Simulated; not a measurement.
Input

```
crystal:
  periodic: [false, false, false]
  atoms:
    - {symbol: C, position_ang: [-0.217142, -0.521095, 1.450591]}
    - {symbol: N, position_ang: [-1.211752, -0.330811, -1.451159]}
    - {symbol: Si, position_ang: [-0.596557, 0.536035, -0.038388]}
    - {symbol: H, position_ang: [-1.657337, 1.531588, 0.327808]}
    - {symbol: H, position_ang: [0.753358, -1.028674, 1.593189]}
    - {symbol: H, position_ang: [-2.127348, -0.783845, -1.347204]}
    - {symbol: H, position_ang: [-0.979467, -0.792404, 2.202355]}
    - {symbol: H, position_ang: [-0.569101, -0.997736, -1.894542]}
    - {symbol: H, position_ang: [0.663265, 1.215002, -0.488169]}
basis:
  gaussian:
    orbitals: def2-TZVPD
magnetization:
  spin_polarized: true
  initial_magnetization: 1
hamiltonian:
  xc: pbe0
output:
  forces: true
  orbitals: {seedname: orbitals}
```

Command:

```sh
dft run input.yaml --threads 1 --pin off --max-ram 2610MiB --events-out events.jsonl --progress --plain --runs-dir runs
```

Geometry: BLYP-D3(BJ)/def2-SVP.

All numbers below come from an electronic-structure code, isolated molecule in a Gaussian basis; Kohn-Sham density functional theory, functional PBE0.

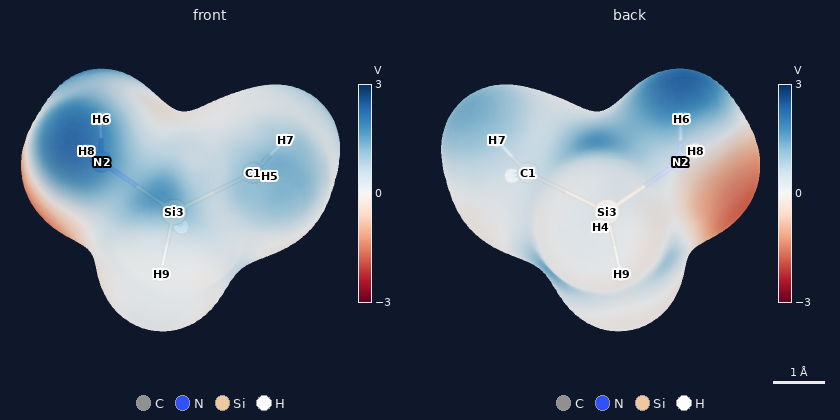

CH6NSi (doublet). The electrostatic potential painted on the density surface at 0.004 e/bohr³, seen from the front and from behind; the colour scale runs from red (negative) to blue (positive).

> Which sites attract a positive test charge, and which a negative one?

A positive charge is drawn to the negative regions and a negative charge to the positive ones. The most negative region (about −1.7 V) lies over N2, the most positive (about +2.4 V) over H6 and H8. N2 is a likely acceptor of a hydrogen bond.

The run behind this (9 atoms in its input) needed 5.4 s of wall time on one thread of Intel Xeon 6975P-C (Granite Rapids). The host was shared, and the program was a development build.
